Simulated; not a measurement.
# PaSb: the cost of one run

Method: DFT PBE, scalar-relativistic, plane waves, PAW.

5 further runs of the same task are left out: 5 that didn't finish.

## Step 1: The starting structure

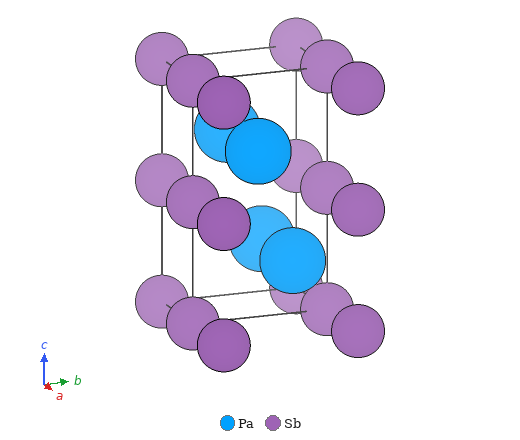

The starting structure, seen slightly off an axis (protactinium blue, antimony purple). 2×1×1 cells are drawn. Atoms on the faces are drawn again on the opposite ones.

As a file:

```xyz
4
Lattice="4.9913 0.0000 0.0000 -2.4957 4.3226 0.0000 0.0000 0.0000 6.9567" Properties=species:S:1:pos:R:3 pbc="T T T"
Pa    0.0000    2.8817    1.7392
Pa    2.4957    1.4409    5.2175
Sb    0.0000    0.0000    0.0000
Sb    0.0000    0.0000    3.4783
```

Starting moments: Pa 2.00 μB.

## Step 2: At the starting volume (PBE, 4×4×4 mesh)

input.yaml

```yaml
crystal:
  lattice:
    - [4.9913193276, 0.0, 0.0]
    - [-2.4956596639, 4.3226093361, 0.0]
    - [0.0, 0.0, 6.9566771729]
  atoms:
    - { symbol: Pa, position: [0.3333333333, 0.6666666667, 0.25], spin: 2.0 }
    - { symbol: Pa, position: [0.6666666667, 0.3333333333, 0.75], spin: 2.0 }
    - { symbol: Sb, position: [0.0, 0.0, 0.0] }
    - { symbol: Sb, position: [0.0, 0.0, 0.5] }
basis:
  ecutwfc: 420
  ecutrho_ratio: 4
kpoints:
  mp_grid: { grid: [4, 4, 4] }
hamiltonian:
  xc: pbe
scf:
  occupations: { method: gaussian, width: 0.05 }
output:
  forces: true
  stress: true
  eigenvalues: true
  populations: true
magnetization:
  spin_polarized: true
```

Launch:

```sh
$ dft run input.yaml --threads 2 --pin off --max-ram 3072MiB --backend cpu --events-out ev --progress --plain --runs-dir out
```

Q: Estimate wall time and peak memory on 2 threads of Arm Neoverse N1, shared host.

About 3.5 min, with a peak of 0.98 GiB.
